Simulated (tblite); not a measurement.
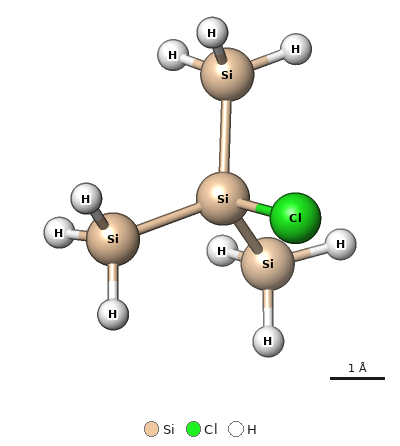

The structure as given in the input (ball-and-stick view, seen at a tilt).

## Nudged elastic band of Si4H9Cl

System: Si4H9Cl (SiCl(SiH3)3), SMILES [SiH3][Si]([SiH3])([SiH3])Cl.
Method: GFN1-xTB, R-SCC (tblite 0.8.0).

The geometry comes from this level: GFN2-xTB.

Input (script.py)
```python
"""GFN1-xTB nudged elastic band with ASE"""
import json
import numpy as np
from ase import Atoms
from ase.units import Bohr
from tblite.ase import TBLite
from ase.units import kcal, mol as mol_
from ase.units import Debye
from ase.optimize import BFGS
from ase.mep import NEB
from ase.optimize import LBFGS

atoms = Atoms(["Si", "Cl", "Si", "H", "H", "H", "Si", "H", "H", "H", "Si", "H", "H", "H"], positions=Bohr * np.array([
    [0.006709, -0.008201, 0.887151],
    [0.027155, 0.014362, 4.859620],
    [4.287543, 0.007446, -0.257173],
    [5.677625, -2.249492, 0.544581],
    [5.696561, 2.177664, 0.729548],
    [4.469883, 0.125043, -3.018649],
    [-2.132008, 3.700065, -0.256322],
    [-0.775166, 6.019458, 0.415041],
    [-4.661520, 3.936602, 0.844046],
    [-2.448518, 3.728997, -3.008293],
    [-2.158332, -3.717885, -0.201672],
    [-1.054146, -6.025089, 0.858692],
    [-2.114509, -3.998660, -2.957119],
    [-4.821239, -3.710288, 0.560549],
]))
start = atoms.get_positions()

atoms.calc = TBLite(method="GFN1-xTB", accuracy=0.1, verbosity=0)
BFGS(atoms, logfile=None).run(fmax=0.01, steps=300)
end = atoms.copy()
ids, moving = [12, 10, 0, 6], [1, 2, 3, 4, 5, 6, 7, 8, 9]
end.rotate_dihedral(*ids, 240, indices=moving)
end.calc = TBLite(method="GFN1-xTB", charge=0, accuracy=0.1, verbosity=0)
BFGS(end, logfile=None).run(fmax=0.01, steps=300)
print(f"dihedral: start {atoms.get_dihedral(*ids):.1f}, end {end.get_dihedral(*ids):.1f} degrees")
images = [atoms]
span = (end.get_dihedral(*ids) - atoms.get_dihedral(*ids)) % 360
for n in range(1, 10):
    im = atoms.copy()
    im.rotate_dihedral(*ids, span * n / 10, indices=moving)
    im.calc = TBLite(method="GFN1-xTB", accuracy=0.1, verbosity=0)
    images.append(im)
images.append(end)
neb = NEB(images, k=0.5, climb=True, method="eb", remove_rotation_and_translation=True)
opt = LBFGS(neb, logfile="-")
done = opt.run(fmax=0.03, steps=200)
e = np.array([im.get_potential_energy() for im in images])
print("converged:", done)
print("image  dihedral   E - E(start)/(kcal/mol)")
for n, im in enumerate(images):
    print(f"{n:4d} {im.get_dihedral(*ids):9.1f} {(e[n] - e[0]) / (kcal / mol_):14.5f}")
print(f"barrier forward {(e.max() - e[0]) / (kcal / mol_):.5f}, backward {(e.max() - e[-1]) / (kcal / mol_):.5f} kcal/mol")
json.dump(dict(energy=atoms.get_potential_energy(), forces=atoms.get_forces().tolist(), dipole=atoms.get_dipole_moment().tolist(), charges=atoms.get_charges().tolist(),
               symbols=atoms.get_chemical_symbols(), start=start.tolist(), final=atoms.positions.tolist(), success=bool(done), scan_energies=e.tolist(), frames=[im.positions.tolist() for im in images]), open("results.json", "w"))
```

Run on 1 thread of Intel Xeon @ 2.50GHz (Skylake/Cascade Lake), 189 GiB of memory available, shared host.

Launched with:
```bash
python script.py
```

Output
```
dihedral: start 65.8, end 304.9 degrees
       Step     Time          Energy          fmax
LBFGS:    0 18:14:57     -450.702401        0.115567
LBFGS:    1 18:14:58     -450.702751        0.080540
LBFGS:    2 18:14:58     -450.703851        0.087388
LBFGS:    3 18:14:58     -450.704366        0.120593
LBFGS:    4 18:14:59     -450.705068        0.080777
LBFGS:    5 18:14:59     -450.705327        0.048409
LBFGS:    6 18:15:00     -450.705483        0.044007
LBFGS:    7 18:15:01     -450.705619        0.042123
LBFGS:    8 18:15:01     -450.705739        0.033538
LBFGS:    9 18:15:02     -450.705820        0.036801
LBFGS:   10 18:15:02     -450.705844        0.055408
LBFGS:   11 18:15:02     -450.705915        0.057325
LBFGS:   12 18:15:03     -450.705899        0.034558
LBFGS:   13 18:15:03     -450.705938        0.025303
converged: True
image  dihedral   E - E(start)/(kcal/mol)
   0      65.8        0.00000
   1      89.8        0.31940
   2     113.8        0.67893
   3     137.7        0.59839
   4     161.8        0.18688
   5     185.7        0.00515
   6     209.3        0.31002
   7     232.9        0.67529
   8     256.5        0.60601
   9     280.5        0.19049
  10     304.9       -0.00385
barrier forward 0.67893, backward 0.68278 kcal/mol
```

The last band as extended XYZ (Å, eV, eV/Å)
```
14
Properties=species:S:1:pos:R:3 image=0 energy=-450.73538
Si    0.0041   -0.0030    0.5912
Cl    0.0155    0.0106    2.6330
Si    2.2413    0.0017   -0.1459
H     3.0256   -1.1653    0.2636
H     3.0311    1.1282    0.3569
H     2.4286    0.0599   -1.5957
Si   -1.1134    1.9356   -0.1456
H    -0.4476    3.1937    0.1988
H    -2.4560    2.1040    0.4147
H    -1.3197    2.0332   -1.5906
Si   -1.1296   -1.9429   -0.1164
H    -0.5830   -3.1897    0.4239
H    -1.1566   -2.1665   -1.5620
H    -2.5402   -1.9996    0.2740
14
Properties=species:S:1:pos:R:3 image=1 energy=-450.72153
Si    0.0251   -0.0132    0.5981
Cl    0.0912   -0.0175    2.6388
Si    2.2389    0.0186   -0.2063
H     3.0440   -1.1490    0.1576
H     3.0359    1.1443    0.2869
H     2.3772    0.1008   -1.6606
Si   -1.1260    1.9282   -0.0801
H    -0.4629    3.1875    0.2660
H    -2.4554    2.0728    0.5181
H    -1.3732    2.0458   -1.5174
Si   -1.1219   -1.9448   -0.1191
H    -0.9400   -3.0991    0.7598
H    -0.7564   -2.4555   -1.4385
H    -2.5765   -1.8189   -0.2034
14
Properties=species:S:1:pos:R:3 image=2 energy=-450.70594
Si    0.0415   -0.0243    0.6019
Cl    0.1785   -0.0513    2.6390
Si    2.2312    0.0382   -0.2662
H     3.0533   -1.1302    0.0550
H     3.0375    1.1604    0.2198
H     2.3271    0.1426   -1.7226
Si   -1.1401    1.9202   -0.0136
H    -0.4768    3.1798    0.3309
H    -2.4543    2.0487    0.6203
H    -1.4260    2.0560   -1.4423
Si   -1.1145   -1.9526   -0.1238
H    -1.3635   -2.9164    0.9481
H    -0.4505   -2.7497   -1.1553
H    -2.4433   -1.7215   -0.6912
14
Properties=species:S:1:pos:R:3 image=3 energy=-450.70943
Si    0.0565   -0.0326    0.6006
Cl    0.2625   -0.1006    2.6308
Si    2.2205    0.0590   -0.3279
H     3.0555   -1.1105   -0.0446
H     3.0339    1.1774    0.1549
H     2.2791    0.1848   -1.7843
Si   -1.1549    1.9127    0.0507
H    -0.4872    3.1699    0.3957
H    -2.4522    2.0263    0.7204
H    -1.4775    2.0681   -1.3683
Si   -1.1031   -1.9575   -0.1248
H    -1.7887   -2.6650    0.9563
H    -0.2883   -3.0021   -0.7461
H    -2.1562   -1.7299   -1.1135
14
Properties=species:S:1:pos:R:3 image=4 energy=-450.72728
Si    0.0739   -0.0408    0.5954
Cl    0.3315   -0.1535    2.6175
Si    2.2101    0.0788   -0.3908
H     3.0592   -1.0897   -0.1475
H     3.0276    1.1950    0.0901
H     2.2292    0.2289   -1.8458
Si   -1.1662    1.9035    0.1129
H    -0.4943    3.1575    0.4614
H    -2.4436    1.9973    0.8226
H    -1.5301    2.0819   -1.2932
Si   -1.0914   -1.9591   -0.1228
H    -2.1580   -2.3809    0.7838
H    -0.2872   -3.1721   -0.2672
H    -1.7604   -1.8467   -1.4166
14
Properties=species:S:1:pos:R:3 image=5 energy=-450.73516
Si    0.0930   -0.0514    0.5917
Cl    0.3945   -0.1932    2.6058
Si    2.1995    0.0975   -0.4515
H     3.0652   -1.0670   -0.2538
H     3.0211    1.2130    0.0242
H     2.1735    0.2736   -1.9037
Si   -1.1725    1.8921    0.1757
H    -0.4998    3.1449    0.5275
H    -2.4285    1.9622    0.9260
H    -1.5813    2.0930   -1.2148
Si   -1.0831   -1.9620   -0.1234
H    -2.4192   -2.1089    0.4524
H    -0.4456   -3.2363    0.2058
H    -1.3169   -2.0575   -1.5620
14
Properties=species:S:1:pos:R:3 image=6 energy=-450.72193
Si    0.1121   -0.0611    0.5927
Cl    0.4675   -0.2200    2.5965
Si    2.1861    0.1178   -0.5089
H     3.0663   -1.0425   -0.3591
H     3.0144    1.2320   -0.0421
H     2.1128    0.3176   -1.9565
Si   -1.1764    1.8805    0.2413
H    -0.5047    3.1336    0.5931
H    -2.4111    1.9283    1.0281
H    -1.6278    2.0993   -1.1331
Si   -1.0755   -1.9663   -0.1280
H    -2.5298   -1.8899    0.0056
H    -0.7443   -3.1911    0.5989
H    -0.8896   -2.3383   -1.5286
14
Properties=species:S:1:pos:R:3 image=7 energy=-450.70610
Si    0.1281   -0.0681    0.5939
Cl    0.5520   -0.2508    2.5820
Si    2.1674    0.1409   -0.5653
H     3.0573   -1.0169   -0.4596
H     3.0042    1.2517   -0.1067
H     2.0516    0.3613   -2.0069
Si   -1.1814    1.8694    0.3085
H    -0.5084    3.1220    0.6584
H    -2.3952    1.8998    1.1272
H    -1.6700    2.1039   -1.0505
Si   -1.0651   -1.9718   -0.1341
H    -2.4680   -1.7514   -0.4859
H    -1.1368   -3.0441    0.8586
H    -0.5358   -2.6458   -1.3194
14
Properties=species:S:1:pos:R:3 image=8 energy=-450.70910
Si    0.1405   -0.0751    0.5894
Cl    0.6329   -0.2953    2.5579
Si    2.1458    0.1656   -0.6231
H     3.0421   -0.9907   -0.5570
H     2.9902    1.2724   -0.1684
H     1.9930    0.4064   -2.0579
Si   -1.1869    1.8587    0.3735
H    -0.5090    3.1087    0.7235
H    -2.3786    1.8728    1.2240
H    -1.7107    2.1114   -0.9691
Si   -1.0525   -1.9783   -0.1374
H    -2.2430   -1.7148   -0.9444
H    -1.5596   -2.8143    0.9506
H    -0.3041   -2.9275   -0.9615
14
Properties=species:S:1:pos:R:3 image=9 energy=-450.72712
Si    0.1538   -0.0836    0.5795
Cl    0.6999   -0.3450    2.5289
Si    2.1244    0.1902   -0.6829
H     3.0284   -0.9623   -0.6586
H     2.9739    1.2943   -0.2302
H     1.9326    0.4543   -2.1090
Si   -1.1893    1.8464    0.4364
H    -0.5063    3.0929    0.7901
H    -2.3558    1.8384    1.3213
H    -1.7517    2.1206   -0.8863
Si   -1.0412   -1.9835   -0.1379
H    -1.8875   -1.7914   -1.3128
H    -1.9583   -2.5311    0.8605
H    -0.2229   -3.1402   -0.4991
14
Properties=species:S:1:pos:R:3 image=10 energy=-450.73555
Si    0.1708   -0.0933    0.5682
Cl    0.7596   -0.3848    2.5008
Si    2.1032    0.2138   -0.7419
H     3.0167   -0.9307   -0.7659
H     2.9559    1.3171   -0.2934
H     1.8661    0.5032   -2.1562
Si   -1.1863    1.8300    0.4993
H    -0.5015    3.0738    0.8584
H    -2.3253    1.7954    1.4192
H    -1.7910    2.1266   -0.7993
Si   -1.0333   -1.9887   -0.1400
H    -1.4521   -1.9755   -1.5414
H    -2.2768   -2.2348    0.5935
H    -0.3059   -3.2520   -0.0012
```

Results in brief

- outcome: converged
- wall time: 11 s
- peak memory: 0.098 GiB
